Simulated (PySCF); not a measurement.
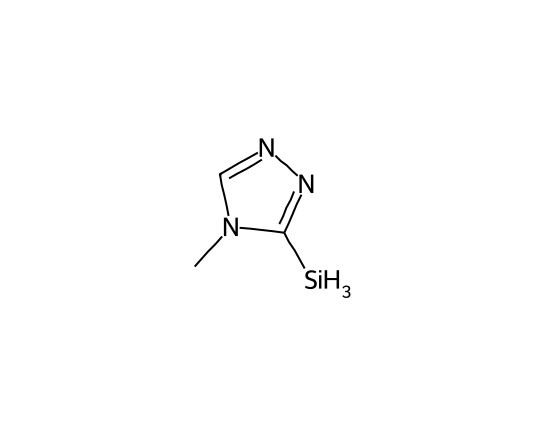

(Drawn from a calculation with PySCF.)

A structural formula.

Transcribe the drawing into SMILES.

Answer. Cn1cnnc1[SiH3]

Give the formula, hydrogens included.

Answer. C3H7N3Si.

An optimisation with GFN2-xTB gave a structure of which point group?

Answer. C1.

Run time: the TDDFT CAM-B3LYP/def2-SVPD run behind this (14 atoms in its input) needed 38 s (wall time) on one thread (processor not recorded).
